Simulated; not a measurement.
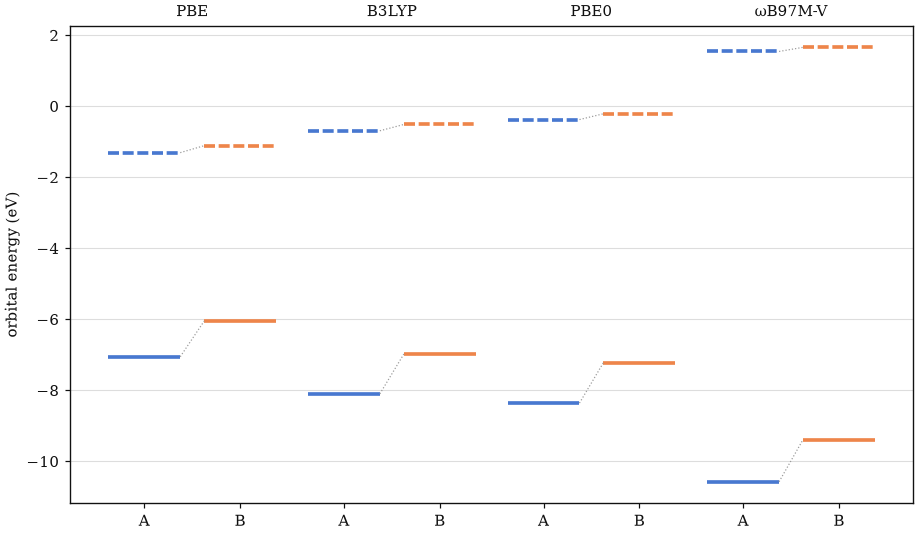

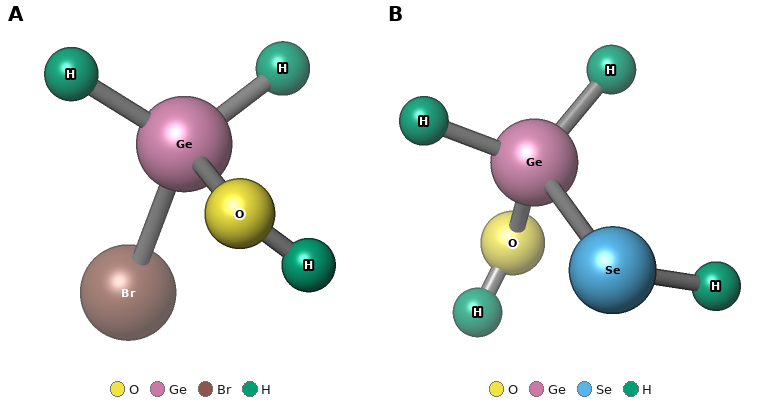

One change: A, GeH₃OBr (SMILES [OH][GeH2][Br]), becomes B, GeH₄SeO (SMILES [OH][GeH2][SeH]). Br on Ge is replaced by SeH. HOMO (solid) and LUMO (dashed) computed in def2-TZVPP at PBE0-D4/def2-TZVP geometries, both minima by their frequencies, gas phase. Empty levels above zero depend strongly on the basis.

What does the change do to HOMO and LUMO?

PBE: the HOMO rises by 1.01 eV, the LUMO rises by 0.20 eV, and the separation goes from 5.75 to 4.94 eV. B3LYP: the HOMO rises by 1.12 eV, the LUMO rises by 0.18 eV, and the separation goes from 7.41 to 6.47 eV. PBE0: the HOMO rises by 1.14 eV, the LUMO rises by 0.16 eV, and the separation goes from 7.98 to 7.01 eV. ωB97M-V: the HOMO rises by 1.19 eV, the LUMO rises by 0.12 eV, and the separation goes from 12.12 to 11.05 eV.

Do the functionals agree on the effect?

They agree on the direction for both levels; the HOMO shift lies between 1.01 and 1.19 eV and the LUMO shift between 0.12 and 0.20 eV, while the separations themselves differ by up to 6.4 eV between functionals.
